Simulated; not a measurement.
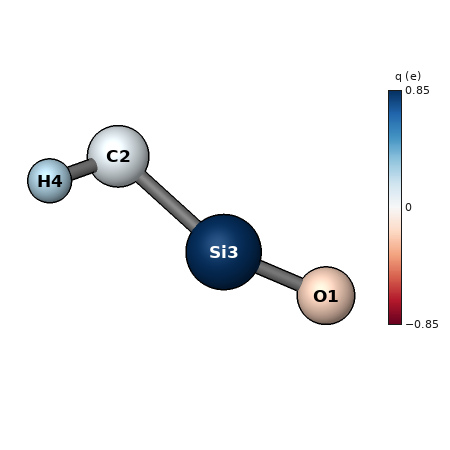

Atoms are coloured by their Mulliken charges. State: charge +1, singlet. Computed geometry: PBE0-D4/def2-TZVP optimisation. No frequency run is at hand to confirm it as a minimum. Level of theory: RKS PBE0-D4/def2-TZVP.

List the Mulliken charges.

```csv
atom,value (e)
O1,−0.19
C2,0.09
Si3,0.85
H4,0.26
```

Mulliken values depend strongly on the basis set and can even reverse the polarity of a bond.

The PBE0-D4/def2-TZVP run behind this (4 atoms in its input) took 12 s on 2 threads of Arm Neoverse V1. The host was shared, and the program was a development build.
